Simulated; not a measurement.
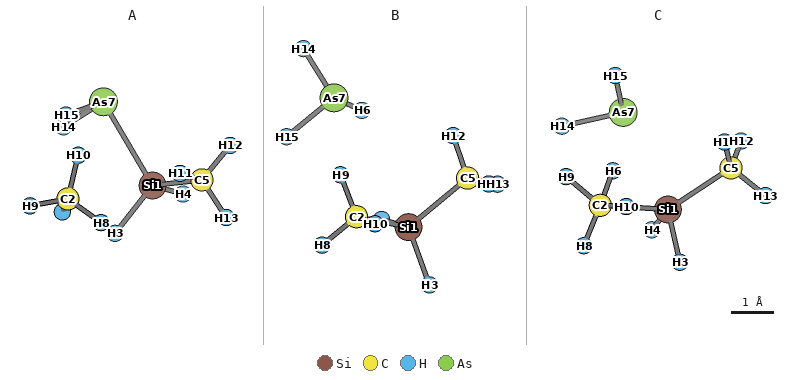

Three geometries of C2H11AsSi: a saddle point and the two minima that it joins, in shuffled order. Style: ball-and-stick. Shown at a tilt. Sticks join atoms that are closer than about 1.2 times the sum of their covalent radii (a little more with hydrogen).

Stationary points at PBE0-D4/def2-TZVP, single-point energies with PBE0-D4 (def2-TZVPP where no basis is named). The energies are electronic, without zero-point or thermal terms, and both ends are the minima reached downhill from the saddle, with any fragments still in contact.

**Which frame is the transition state, what reaction does it lead through, and what barrier is to be expected?**

Frame C is the saddle point. Counted by bonded pieces, B holds AsH₃ + C₂H₈Si and A holds CH₄ + CH₇AsSi. From B over the saddle to A, bonds form: Si1–As7 (3.93 → 2.80 → 2.37 Å), C2–H6 (4.94 → 1.32 → 1.09 Å). Bonds break: Si1–C2 (1.87 → 2.17 → 4.14 Å), H6–As7 (1.52 → 2.07 → 3.98 Å). The saddle has one imaginary mode, 1067i cm⁻¹. With PBE0-D4 the barrier is 255.4 kJ/mol from B and 293.0 kJ/mol from A, and A lies 37.6 kJ/mol below B.

Limits of the set-up: the start holds two separate molecules, 3.1 Å apart at their closest, whose relative position is a soft coordinate.

Wall times with 15 atoms in the input: PBE0-D4/def2-TZVPP (3 runs), 2.9 to 3.3 s each; PBE0-D4/def2-TZVP vibrational analysis (3 runs), 2.8 to 3 min each. They ran on 8 threads of Arm Neoverse V2. Launch command: `dft run in.yaml --threads 8 --pin off --events-out ev --progress --plain --max-ram 19148MiB`. Each time covers all that its run computed. The hosts were shared, and the program was a development build.
